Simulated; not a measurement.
**SiHCl$_{2}$: single-point calculation**

The run: single-point calculation of SiHCl$_{2}$, multiplicity 2. Method and program: PBE/def2-SVP, UKS.

The geometry was optimised with B3LYP/def2-SVP.

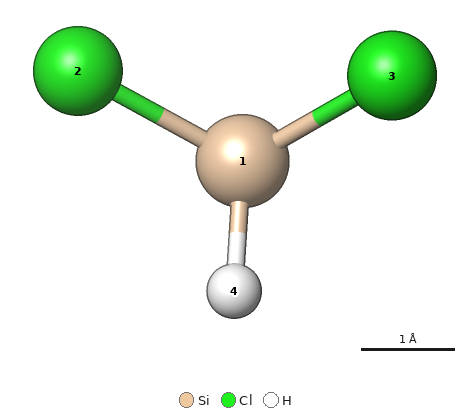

**Figure 1.** The structure (ball-and-stick view, seen on its broad side; atoms are numbered from 1 in the order of the input).

Summary

| quantity | value |
| --- | --- |
| outcome | converged |
| total energy | −1209.628423 hartree |
| basis functions | 59 |
| ⟨S²⟩ | 0.751 |
| SCF solution under orbital rotations | stable |
| hardware | 1 thread of Intel Xeon @ 2.90GHz (Ice Lake), 32 GiB of memory available, shared host |
| wall time | 1.3 s |
| peak memory | 0.12 GiB |

Input file
```yaml
crystal:
  periodic: [false, false, false]
  atoms:
    - {symbol: Si, position_ang: [0.464632, -0.508251, -0.018958]}
    - {symbol: Cl, position_ang: [1.626379, -0.199664, -1.715080]}
    - {symbol: Cl, position_ang: [-0.609668, -2.280479, -0.182667]}
    - {symbol: H, position_ang: [1.389257, -0.640006, 1.151304]}
basis:
  gaussian:
    orbitals: def2-SVP
magnetization:
  spin_polarized: true
  initial_magnetization: 1
hamiltonian:
  xc: pbe
```

Command:
```bash
dft run in.yaml --threads 1 --pin off --max-ram 3480MiB --events-out events.jsonl --progress --plain --runs-dir runs
```

Log
```
Functional definition: PBE
  name "PBE"
  parameter kappa = 0.804
  parameter beta = 0.06672455060314922
  exchange = pbe_x(kappa = kappa, mu = beta*pi^2/3)
  correlation = pbe_c(beta = beta)
644 factors; their error is unknown
mean field evaluation 1: about -32915.2421 eV, gradient 8.6e0 eV
mean field evaluation 2: about -32915.3494 eV, gradient 8.0e0 eV
mean field evaluation 4: about -32915.7173 eV, gradient 4.0e-1 eV
mean field evaluation 8: about -32915.6662 eV, gradient 4.7e-2 eV
mean field evaluation 16: about -32915.6662 eV, gradient 2.8e-5 eV
mean field -32915.66620772 eV, -1209.6284220939 hartree, gradient 2.8e-5 eV, S^2 0.751496; 0 other end points of the search recorded, 0 dependent functions left out
reference -32915.66623336 eV, -1209.6284230361 hartree; 25, 24 occupied and 34, 35 virtual orbitals, 644 factors
Total energy: -32915.66623336 eV, -1209.6284230361 hartree
```
